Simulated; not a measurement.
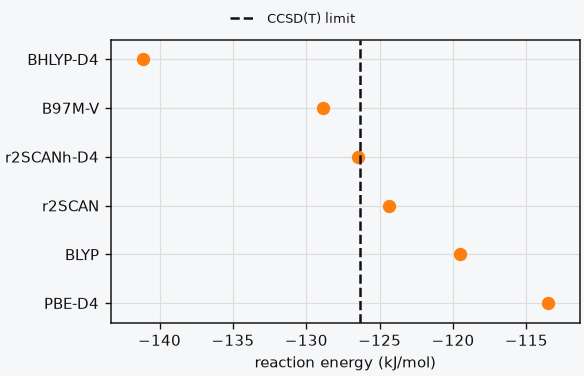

Electronic reaction energy of CH₅ClSSi (C[SiH](S)Cl) + GaH₃O ([OH][GaH2]) → GaSiH₄SOCl (S[SiH](Cl)[O][GaH2]) + CH₄ (C) (SMILES in brackets) at several levels (functionals in def2-TZVPP unless a basis is named), isolated molecules at PBE0-D4 triple-zeta geometries, minima by their frequencies, no zero-point or thermal terms. The line is frozen-core CCSD(T) at the basis limit (MP2 extrapolated from triple and quadruple zeta, plus CCSD(T) less MP2 in a smaller set). No dispersion term is added to r2SCAN and BLYP.

Question: What range do the values span, the line included?

Answer: From −141.1 kJ/mol (BHLYP-D4) to −113.6 kJ/mol (PBE-D4).

Question: Give the values.

Answer:
```tsv
level	kJ/mol	less CCSD(T) limit
BHLYP-D4	−141.1	−14.8
B97M-V	−128.9	−2.5
r2SCANh-D4	−126.5	−0.2
r2SCAN	−124.4	2.0
BLYP	−119.5	6.8
PBE-D4	−113.6	12.8
CCSD(T) limit	−126.3	0.0
```

Caveats: no scalar relativity up to krypton; outer-core shells are correlated without core-valence functions, which makes the correlated values less sure; one conformer of each flexible molecule.
